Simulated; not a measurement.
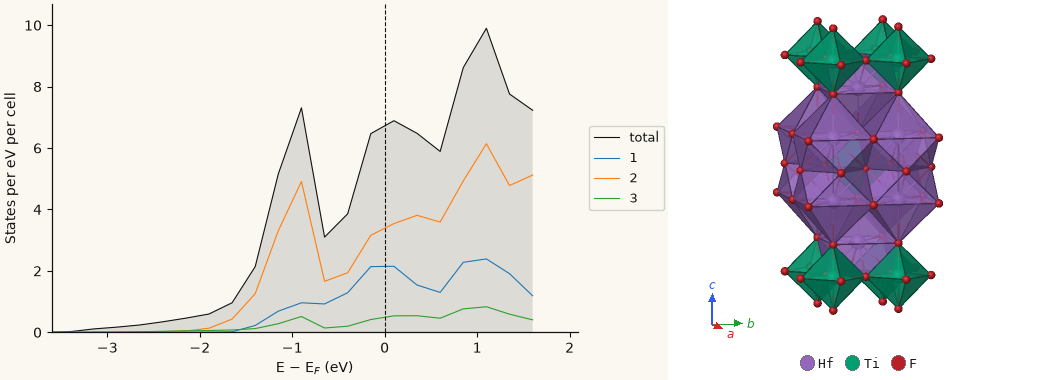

Density of states, beside the structure. Energies are counted from the Fermi level. The partial curves are projected on Löwdin-orthogonalised atomic shells.

Structure: Hf2TiF4, space group I4/mmm, 7 atoms in the cell, a structure borrowed from another compound; a = 3.74 Å, b = 3.74 Å, c = 6.62 Å, α = 73.59°, β = 73.59°, γ = 90.00°.

Computed with an electronic-structure code: DFT with PBE, PAW plane waves, no spin polarisation, 9×9×9 k mesh, 420 eV cutoff.

Assign each number in the legend. The candidates: F 2p, Hf 5d, Ti 3d.

1 is Ti 3d; 2 is Hf 5d; 3 is F 2p.

What is the density of states at the Fermi level?

It is a metal. The density of states at the Fermi level is about 6.7 per eV and cell (mean within 0.25 eV), or 0.95 per atom.

The structure was built from a prototype or by substitution, so it need not be a known phase. The atoms aren't at rest in this cell (largest force 3.3 eV/Å), so the relaxed material can differ. The cell is at 34 GPa in this functional. Spin-orbit coupling is left out, which matters for Hf.

Timing: the run behind this (7 atoms in its input) took 83 s of wall time on one thread (processor not recorded). The program was a development build.
